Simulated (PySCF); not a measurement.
C3ClGeN3O3 (GeCl(NCO)3)

```xyz
11

Ge   -0.0215   -0.0014    0.1587
Cl   -0.1170    0.0488    2.2919
N     1.6764   -0.0245   -0.3880
C     2.8552   -0.0474   -0.1353
O     4.0032   -0.0687    0.0456
N    -0.8210    1.4338   -0.5374
C    -1.3620    2.4970   -0.3585
O    -1.8917    3.5259   -0.2515
N    -0.8457   -1.4534   -0.4718
C    -1.4117   -2.4933   -0.2400
O    -1.9661   -3.5024   -0.0828
```

Geometry: PBE0-D3(BJ)/def2-SVP.

Theory: PySCF, PBE0/def2-SVPD, SCF density, gas phase.

What can the converged electron density and electron localisation function tell about the bonding?

Answer. C–O (1.16 Å): the density is about 3.6 e/Å³ at the midpoint; the ELF peaks at about 0.85 between the atoms (a short, multiple covalent bond).
C–N (1.21 Å): ρ is about 3 e/Å³ halfway; the ELF peaks at about 0.85 between the atoms (a short, multiple covalent bond).
Ge–N (1.78 Å): ρ at the midpoint is about 1 e/Å³; the ELF peaks at about 0.85 in the valence shell of N, 0.6 Å from its nucleus, and is about 0.45 at the midpoint.
Ge–Cl (2.14 Å): ρ at the midpoint is about 0.77 e/Å³; the ELF peaks at about 0.85 in the valence shell of Cl, 0.8 Å from its nucleus, and is about 0.70 at the midpoint.

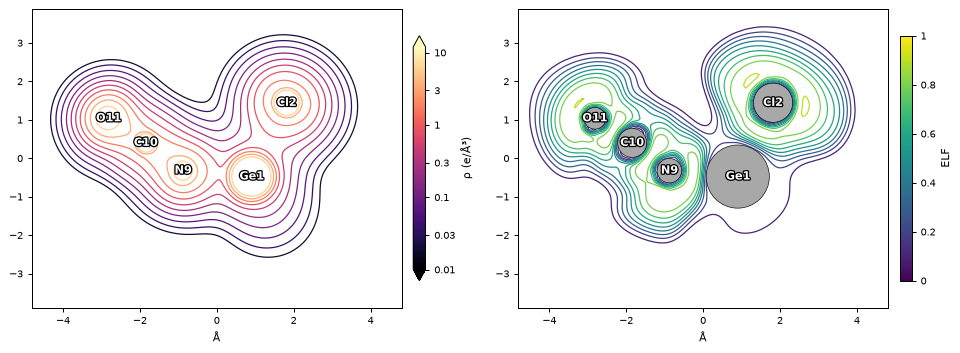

Computed electron density and electron localisation function on the plane of atoms Ge1, N9 and C10, in this order. Grey discs cover the atomic cores in the ELF map. 

Timing: the TDDFT PBE0/def2-SVPD run behind this (11 atoms in its input) took 20 min of wall time on one thread of Intel Xeon at 2.5 GHz, with a peak memory of 1.3 GiB. The host was shared with other jobs, which can slow a run.
